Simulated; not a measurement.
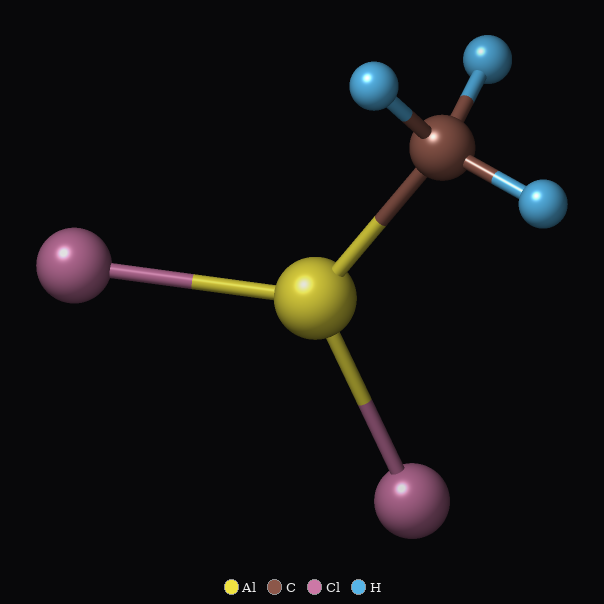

Ball-and-stick drawing of a structure.

The computed structure is the end point of a PBE0-D4/def2-TZVP optimisation.

What does the picture show?

Formula CH₃AlCl₂. This geometry has Cs symmetry. Coordination: 1 Al trigonal planar; 1 C tetrahedral.

Cost: the PBE0-D4/def2-TZVP relaxation behind this (7 atoms in its input) needed 12 s on 8 threads of Arm Neoverse V1. The host was shared with other jobs. The program was a development build.
